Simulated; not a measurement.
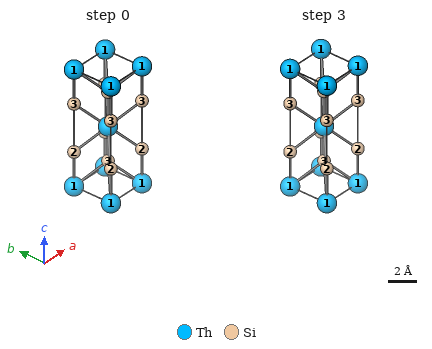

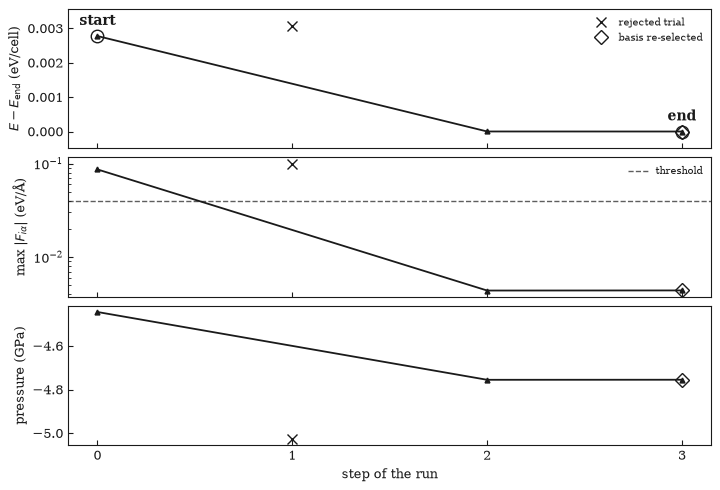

First and last geometry of a relaxation of a crystal of ThSi2 (built on the MoSi2 type) (coarse preliminary run), with the history of the run. The picture is a ball-and-stick view of the conventional cell (2 times the calculation's cell), seen from a free direction. Lengths and directions refer to the drawn axes.

Case: volume 21.868 Å^3/atom.

Computed with an electronic-structure code, DFT PBE, scalar-relativistic, plane waves, PAW.

The input:
```yaml
crystal:
  lattice:
    - [-1.7848792599, 1.7848792599, 5.1482427755]
    - [1.7848792599, -1.7848792599, 5.1482427755]
    - [1.7848792599, 1.7848792599, -5.1482427755]
  atoms:
    - { symbol: Th, position: [0.0, 0.0, 0.0] }
    - { symbol: Si, position: [0.2944427355, 0.2944427355, 0.0] }
    - { symbol: Si, position: [0.7055572645, 0.7055572645, 0.0] }
basis:
  ecutwfc: 420
  ecutrho_ratio: 4
kpoints:
  mp_grid: { grid: [6, 6, 6] }
hamiltonian:
  xc: pbe
scf:
  occupations: { method: gaussian, width: 0.05 }
output:
  forces: true
  stress: true
  eigenvalues: true
relax:
  f_tol: 0.04
  max_steps: 40
  cell: { stress_tol: 0.4, fix: [volume] }
```

Launched with:
```bash
dft run input.yaml --threads 2 --pin off --max-ram 3072MiB --backend cpu --events-out ev --progress --plain --runs-dir out
```

Read the history and describe the run.

It converged. The largest moves relative to the cell, 0.006 Å, are those of Si2 and Si3. Si2 goes along +c. Th stays in place. The drawn cell changes at constant volume: a = b 3.570 → 3.559 Å (−0.3 %), c 10.296 → 10.359 Å (+0.6 %). Some distances before and after: Th1–Si2 3.032 → 3.056 Å, Th1–Th1 3.570 → 3.559 Å. The space group stays I4/mmm (No. 139). After 1 accepted move (3 points after the start) the energy has fallen by 2.8 meV per cell of the calculation. Largest force component: 0.087 eV/Å at the start, 0.0044 eV/Å at the end. The pressure goes from −4.44 to −4.75 GPa. The line search rejected the trial step at point 1 of the run. The SCF was repeated once at an unchanged geometry on a basis and grid sized afresh for the cell, which shifted the energy by less than 0.05 meV per cell of the calculation at most. Cost: 4.8 s on 2 threads of Arm Neoverse V1, with other jobs on the host, peak memory 0.36 GiB.

```
step  E − E(0), meV/atom  largest force component, eV/Å  pressure, GPa                      note
   0                0.00                         0.0865          -4.44                          
   1                0.10                         0.1000          -5.03                  rejected
   2               -0.93                         0.0044          -4.76                          
   3               -0.93                         0.0044          -4.75  same geometry, new basis
```
